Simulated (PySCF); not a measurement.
## Electronic structure of C4H7N3Si in real space

Input file:

```
{"job": {"kind": "uv", "xc": "PBE0", "basis": "def2-SVPD", "nstates": 8, "ntriplets": 3}, "charge": 0, "multiplicity": 1}
C     -2.468394    -1.162034    -0.121589
C     -1.162055    -0.958361    -0.063089
N     -0.600770     0.311473    -0.027316
N     -1.345985     1.418266    -0.051781
N     -0.576406     2.434913    -0.008553
C      0.700512     2.017051     0.046799
C      0.724861     0.634474     0.036310
Si     2.157649    -0.565320     0.091987
H     -2.874597    -2.155867    -0.148350
H     -3.152393    -0.331998    -0.143747
H     -0.435027    -1.757608    -0.039018
H      1.516803     2.707792     0.089906
H      3.382117     0.224234     0.157663
H      2.008454    -1.416144     1.276735
H      2.120816    -1.392882    -1.117871
```

Command:

```sh
OMP_NUM_THREADS=1 python probes_run.py task.json out
```

Geometry: GFN2-xTB.

These are results of PBE0/def2-SVPD, SCF density, gas phase in PySCF, not measurements.

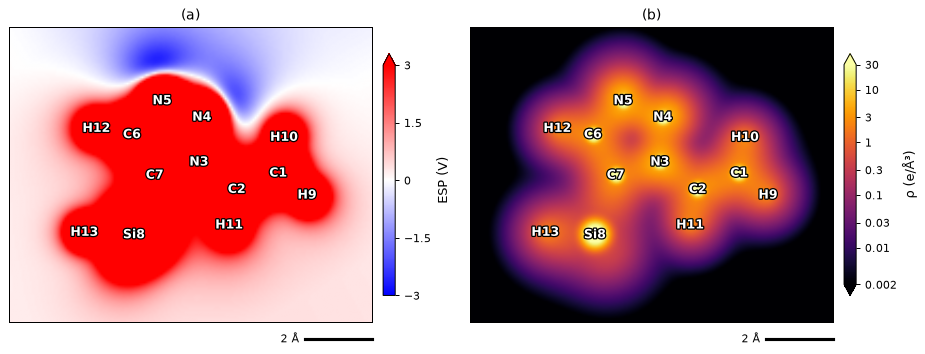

Figure 1. (a) electrostatic potential; (b) total electron density on the plane of atoms C6, C7 and Si8.

### What do the fields say about this system?

The plane passes through C, N, Si and H nuclei.
N–N (1.28 Å): ρ is about 3 e/Å³ halfway.
C–C (1.32 Å): ρ is about 2.3 e/Å³ halfway.
C–N (1.34 Å): the density is about 2.5 e/Å³ at the midpoint.
C–Si (1.87 Å): ρ at the midpoint is about 0.94 e/Å³.
C–H (1.07 Å): ρ is about 2.1 e/Å³ halfway.
In this plane, outside the dense part of the molecule, the potential is most negative (−2.6 V) near N5.

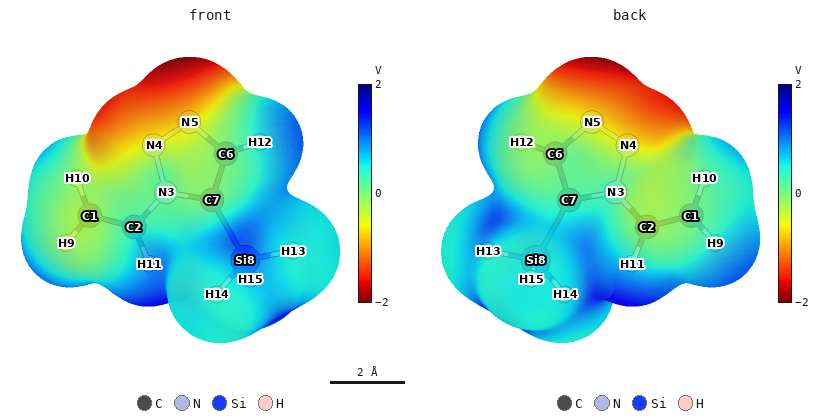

Figure 2. The electrostatic potential painted on the density surface at 0.002 e/bohr³, seen from the front and from behind; the colour scale runs from red (negative) to blue (positive).

### Describe the electrostatic potential map.

The most negative region (about −1.9 V) lies over N5, the most positive (about +1.6 V) over Si8 and H11. N5 is a likely acceptor of a hydrogen bond.

Cost: the TDDFT PBE0/def2-SVPD run behind this (15 atoms in its input) took 35 s (wall time) on one thread of Intel Xeon 6975P-C, with a peak memory of 0.87 GiB. The host was shared, so the time is rough.
